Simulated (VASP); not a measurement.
# CdTe (F-43m): a series in a change of volume, part 2 of 2

Strain engineering needs slopes: what does a change of volume do to the lattice and the band edges of CdTe?

VASP 6.6.1, plane waves and PAW; the level of theory is named at each step.

So far. Step 5 (Band edges, r2SCAN): The run ends at a pressure of 0.77 GPa.

## Step 6: Band edges, HSE06

Short lines in KPOINTS_OPT sample the zone centre along and across the axis, for masses, and the other valleys.

Level: HSE06; plane waves and PAW (Cd, Te).

Contents of INCAR:

```
SYSTEM = CdTe
PREC = Accurate
ENCUT = 450
EDIFF = 1E-06
NELM = 100
ISMEAR = 0
SIGMA = 0.02
LREAL = .FALSE.
ALGO = Normal
LHFCALC = .TRUE.
AEXX = 0.25
GGA = PE
HFSCREEN = 0.2
LASPH = .TRUE.
NBANDS = 14
PRECFOCK = Fast
LWAVE = .FALSE.
LCHARG = .FALSE.
KPAR = 4
```

Contents of POSCAR:

```
CdTe
1.0
    0.0000000000      3.2554758886      3.2554758886
    3.2554758886      0.0000000000      3.2554758886
    3.2554758886      3.2554758886      0.0000000000
Cd Te
1 1
Direct
    0.0000000000      0.0000000000      0.0000000000
    0.2500000000      0.2500000000      0.2500000000
```

Contents of KPOINTS:

```
Automatic mesh
0
Gamma
4 4 4
0 0 0
```

Contents of KPOINTS_OPT:

```
Line mode
6
Line-mode
Reciprocal
  0.00000000   0.00000000   0.00000000
  0.02590625   0.02590625   0.00000000

  0.00000000   0.00000000   0.00000000
 -0.00000000  -0.02590625  -0.02590625

  0.31000000   0.31000000   0.00000000
  0.50000000   0.50000000   0.00000000

  0.00000000   0.31000000   0.31000000
  0.00000000   0.50000000   0.50000000

  0.45000000   0.45000000   0.45000000
  0.50000000   0.50000000   0.50000000

  0.45000000   0.00000000   0.00000000
  0.50000000   0.00000000   0.00000000

  0.42500000   0.42500000   0.00000000
  0.42500000   0.45090625   0.02590625

  0.50000000   0.50000000   0.50000000
  0.48168151   0.51831849   0.50000000
```

The projector-augmented-wave data sets are Cd and Te (LDA family, release 64).

Started as:

```
$ mpirun -np 4 vasp_std
```

The log of the run:

```text
[banner, memory and clock lines left out]
running    4 mpi-ranks, on    1 nodes
[...]
[... a notice as in an earlier step ...]

 LDA part: xc-table for (Slater+PW92), standard interpolation
 found WAVECAR, reading the header
 POSCAR, INCAR and KPOINTS ok, starting setup
[...]
reading WAVECAR
 the WAVECAR file was read successfully
 initial charge from wavefunction
 entering main loop
       N       E                     dE             d eps       ncg     rms          rms(c)
DAV:   1    -0.603641402186E+01   -0.60364E+01   -0.18913E+00   224   0.138E+01    0.102E+01
DAV:   2    -0.603312460915E+01    0.32894E-02   -0.11044E-01   236   0.459E+00    0.672E+00
DAV:   3    -0.602855224848E+01    0.45724E-02   -0.16013E-02   248   0.165E+00    0.414E+00
DAV:   4    -0.602775419931E+01    0.79805E-03   -0.18203E-03   230   0.421E-01    0.249E+00
DAV:   5    -0.602758520251E+01    0.16900E-03   -0.32586E-04   236   0.139E-01    0.151E+00
DAV:   6    -0.602755982601E+01    0.25377E-04   -0.65372E-05   230   0.617E-02    0.915E-01
DAV:   7    -0.602755505574E+01    0.47703E-05   -0.81462E-06   230   0.247E-02    0.548E-01
DAV:   8    -0.602755561463E+01   -0.55889E-06   -0.24913E-06   228   0.138E-02
   1 F= -.60275556E+01 E0= -.60275556E+01  d E =-.713484E-29
 Start KPOINTS_OPT (optional k-point list driver)
k-point batch [1-8\48]
       N       E                     dE             ncg
DAV:   1     0.390128356685E+03   -0.49655E+02      224
DAV:   2    -0.622714000820E+03   -0.10128E+04      248
DAV:   3    -0.690278341811E+03   -0.67564E+02      242
DAV:   4    -0.691496991200E+03   -0.12186E+01      330
DAV:   5    -0.691504809737E+03   -0.78185E-02      230
DAV:   6    -0.691504911875E+03   -0.10214E-03      288
DAV:   7    -0.691504913169E+03   -0.12944E-05      200
DAV:   8    -0.691504913194E+03   -0.24693E-07      172
[...]
k-point batch [41-48\48]
       N       E                     dE             ncg
DAV:   1     0.261921909694E+03   -0.31424E+04      224
DAV:   2    -0.724139184147E+03   -0.98606E+03      230
DAV:   3    -0.777361511534E+03   -0.53222E+02      284
DAV:   4    -0.778274490841E+03   -0.91298E+00      324
DAV:   5    -0.778279945764E+03   -0.54549E-02      272
DAV:   6    -0.778279979188E+03   -0.33424E-04      330
DAV:   7    -0.778279979558E+03   -0.37016E-06      190
```

The job ended after 2.5 min (4 MPI ranks of Intel Xeon 6975P-C (Granite Rapids), shared host; peak memory 1.1 GiB; 9.9 min of CPU time).

From OUTCAR (step 6):

```text
 POSITION                                       TOTAL-FORCE (eV/Angst)
 -----------------------------------------------------------------------------------
      0.00000      0.00000      0.00000         0.000000      0.000000     -0.000000
      1.62774      1.62774      1.62774        -0.000000     -0.000000      0.000000
 -----------------------------------------------------------------------------------
    total drift:                                0.000058      0.000046      0.000033

  FREE ENERGIE OF THE ION-ELECTRON SYSTEM (eV)
  ---------------------------------------------------
  free  energy   TOTEN  =        -6.0275556146 eV

  energy  without entropy=       -6.0275556146  energy(sigma->0) =       -6.02755561

[... 1 part as in an earlier step ...]

[... 2 further parts left out ...]
[key lines of the parts left out:]
E-fermi :   1.9602
```

Numbers from this step:

| Property | Result |
| --- | --- |
| energy(sigma→0) of the program | -6.0276 eV |

## Step 7: The table

Hybrid runs start from orbitals of a short LDA run, not shown.

Runs beyond LDA use the data sets made with LDA; this shifts their levels slightly, and their total energies have another zero (at TB-mBJ, which has no energy functional, they mean nothing).

The other members went through these steps as far as the tables show, with the same cutoff and, step by step, the same mesh; 42 runs are not shown. The session took 2.8 core hours (wall time by ranks) on a shared machine.

```
volume over the relaxed volume  volume (Å³/atom)  pressure (GPa)  energy above the unstrained row (meV/atom)  gap on the mesh, LDA (eV)
                         0.940            31.035           3.343                                      20.873                      0.838
                         0.955            31.530           2.396                                      11.680                      0.788
                         0.970            32.026           1.529                                       5.308                      0.739
                         0.985            32.521           0.734                                       1.454                      0.691
                             1            33.016           0.003                                       0.000                      0.644
                         1.015            33.511          -0.665                                       0.693                      0.598
                         1.030            34.007          -1.277                                       3.372                      0.554
                         1.045            34.502          -1.838                                       7.867                      0.510
                         1.060            34.997          -2.355                                      14.076                      0.467
```

A cubic of the pressure in ln(V/V₀) through all rows has the slope −B at V₀: B = 47 GPa, and its curvature gives B′ = 4.8.

Band edges at TB-mBJ with spin-orbit coupling, counted from the valence-band top at Γ, spin-orbit pairs averaged:

| volume over the relaxed volume | gap (eV) | conduction band at Γ (eV) | Δ or X valley along z (eV) | L valley along [111] (eV) | second valence level below the top (eV) | third valence level below the top (eV) |
| --- | --- | --- | --- | --- | --- | --- |
| 0.940 | 1.814 | 1.814 | 2.807 | 2.429 | 0.000 | 0.835 |
| 0.955 | 1.770 | 1.770 | 2.845 | 2.421 | 0.000 | 0.832 |
| 0.970 | 1.726 | 1.726 | 2.882 | 2.413 | 0.000 | 0.829 |
| 0.985 | 1.682 | 1.682 | 2.916 | 2.405 | 0.000 | 0.826 |
| 1 | 1.640 | 1.640 | 2.945 | 2.396 | 0.000 | 0.823 |
| 1.015 | 1.598 | 1.598 | 2.971 | 2.386 | 0.000 | 0.820 |
| 1.030 | 1.557 | 1.557 | 2.993 | 2.377 | 0.000 | 0.817 |
| 1.045 | 1.517 | 1.517 | 3.011 | 2.366 | 0.000 | 0.814 |
| 1.060 | 1.478 | 1.478 | 3.025 | 2.356 | 0.000 | 0.812 |

Conduction masses, in electron masses (the axis is [001]):

```
volume over the relaxed volume  conduction mass at Γ, along the axis
                         0.940                                 0.143
                         0.955                                 0.142
                         0.970                                 0.140
                         0.985                                 0.139
                             1                                 0.139
                         1.015                                 0.138
                         1.030                                 0.136
                         1.045                                 0.135
                         1.060                                 0.134
```

Band edges at r2SCAN, counted from the valence-band top at Γ:

| volume over the relaxed volume | gap (eV) | conduction band at Γ (eV) | Δ or X valley along z (eV) | L valley along [111] (eV) | second valence level below the top (eV) | third valence level below the top (eV) |
| --- | --- | --- | --- | --- | --- | --- |
| 0.940 | 1.575 | 1.575 | 2.667 | 2.332 | 0.000 | 0.000 |
| 0.955 | 1.522 | 1.522 | 2.708 | 2.317 | 0.000 | 0.000 |
| 0.970 | 1.469 | 1.469 | 2.746 | 2.301 | 0.000 | 0.000 |
| 0.985 | 1.418 | 1.418 | 2.783 | 2.286 | 0.000 | 0.000 |
| 1 | 1.367 | 1.367 | 2.815 | 2.270 | 0.000 | 0.000 |
| 1.015 | 1.318 | 1.318 | 2.847 | 2.253 | 0.000 | 0.000 |
| 1.030 | 1.270 | 1.270 | 2.876 | 2.237 | 0.000 | 0.000 |
| 1.045 | 1.222 | 1.222 | 2.901 | 2.220 | 0.000 | 0.000 |
| 1.060 | 1.175 | 1.175 | 2.921 | 2.204 | 0.000 | 0.000 |

Conduction masses, in electron masses (the axis is [001]):

| volume over the relaxed volume | conduction mass at Γ, along the axis |
| --- | --- |
| 0.940 | 0.105 |
| 0.955 | 0.104 |
| 0.970 | 0.102 |
| 0.985 | 0.100 |
| 1 | 0.098 |
| 1.015 | 0.096 |
| 1.030 | 0.094 |
| 1.045 | 0.092 |
| 1.060 | 0.089 |

Band edges at HSE06, counted from the valence-band top at Γ, with one row partly withheld:

```
volume over the relaxed volume  gap (eV)  conduction band at Γ (eV)  Δ or X valley along z (eV)  L valley along [111] (eV)  second valence level below the top (eV)  third valence level below the top (eV)
                         0.940     1.887                      1.887                       3.076                      2.744                                    0.000                                   0.000
                         0.955     1.835                      1.835                       3.117                      2.729                                    0.000                                   0.000
                         0.970     1.783                      1.783                       3.156                      2.713                                    0.000                                   0.000
                         0.985         ?                          ?                       3.193                      2.697                                    0.000                                   0.000
                             1     1.681                      1.681                       3.229                      2.680                                    0.000                                   0.000
                         1.015     1.631                      1.631                       3.263                      2.664                                    0.000                                   0.000
                         1.030     1.582                      1.583                       3.296                      2.647                                    0.000                                   0.000
                         1.045     1.534                      1.534                       3.327                      2.629                                    0.000                                   0.000
                         1.060     1.487                      1.487                       3.354                      2.611                                    0.000                                   0.000
```

Conduction masses, in electron masses (the axis is [001]):

```
volume over the relaxed volume  conduction mass at Γ, along the axis
                         0.940                                 0.108
                         0.955                                 0.106
                         0.970                                 0.104
                         0.985                                 0.103
                             1                                 0.102
                         1.015                                 0.100
                         1.030                                 0.098
                         1.045                                 0.097
                         1.060                                 0.095
```

## Step 8: A fit to the known rows

The quantity to fit is the conduction level at Γ above the mean of the three top valence levels at HSE06: 1.887, 1.835, 1.783, 1.681, 1.631, 1.583, 1.534, 1.487 eV in the rows shown.

A least-squares parabola through the 8 rows shown, with u the logarithm of the volume ratio: E = − 0.002000 u² − 3.334 u + 1.681 (eV), r.m.s. residual 7.4e-5 eV.

At u = -0.01511 this predicts 1.7316 eV.

## Step 9: The withheld row

The calculation gives 1.7316 eV, so the prediction is right to the last digit shown.

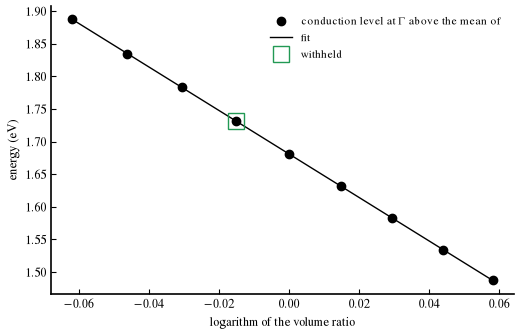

The rows, the fit and the withheld row.

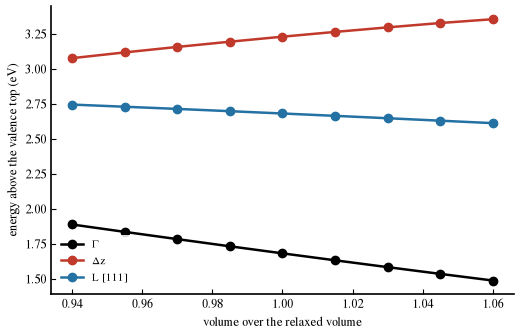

Conduction valleys at HSE06.

## Step 10: Results

```
bulk modulus                                                                                 : 47 GPa
gap of the unstrained cell, TB-mBJ with spin-orbit coupling                                  : 1.64 eV
gap of the unstrained cell, r2SCAN                                                           : 1.37 eV
gap of the unstrained cell, HSE06                                                            : 1.68 eV
dE/d ln V of the conduction level at Γ above the mean of the three top valence levels, HSE06 : -3.33 eV
error of the predicted row                                                                   : 0.0 meV
```

What this shows: The slope of the energy gives 0.12 GPa at the relaxed volume where the pressure column has 0.00 GPa, a mark of the finite basis. At TB-mBJ with spin-orbit coupling the lowest conduction valley is Γ throughout, and the gap runs between 1.48 and 1.81 eV. At r2SCAN the lowest conduction valley is Γ throughout, and the gap runs between 1.18 and 1.57 eV. At HSE06 the lowest conduction valley is Γ throughout, and the gap runs between 1.49 and 1.89 eV. Hole masses are left out throughout, since the top bands are degenerate or cross in many series; of conduction masses, those of the Γ, L and (for Si and Ge under (001) strain) Δ valleys are kept where they change by under an eighth between rows. TB-mBJ is a potential fitted for gaps; it has no energy functional, so its total energies and forces mean nothing, and its bands tend to come out too narrow. r2SCAN opens gaps somewhat over GGA but leaves them below measured values as a rule. HSE06 ran on a coarser mesh than the semilocal levels. Spin-orbit coupling is left out at r2SCAN and HSE06, so the valence splittings there lack it. Δ or X levels are the lowest on their line, refined by a parabola unless they lie at X; the gap is read from all points sampled and can differ from the lowest valley by some meV, or by tens of meV where strain moves the valence top off Γ. Temperature, zero-point motion and excitons are left out.

[Lines on the potential files, build, host, timing and source positions are cut from VASP's logs without a mark.]

[Logs are printed without paths, hosts, clocks, repeated set-up lines and the standing remarks that a program may print on its own settings, such as how far it seeks lower states.]

[Hosts, paths, dates, database ids (printed as entryN), source tags and the programs' standing remarks are cut or masked in the printed files.]

[In band tables of VASP the shares of atoms and orbitals are scaled to a sum of 1 inside the atoms' spheres.]
